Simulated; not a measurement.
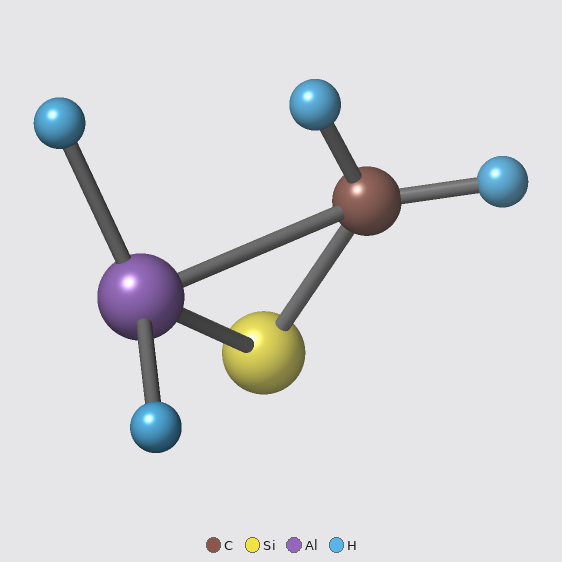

Charge −1, singlet. Computed geometry: PBE-D4/def2-SVPD optimisation. No frequency run is at hand to confirm it as a minimum. Level of theory: RKS PBE-D4/def2-SVPD.

Q: Give the dispersion correction at this level.

A: −17.8 kJ/mol.

Cost: the run behind this (7 atoms in its input) needed 19 s of wall time on 2 threads of Arm Neoverse V1. The host was shared, and the program was a development build.
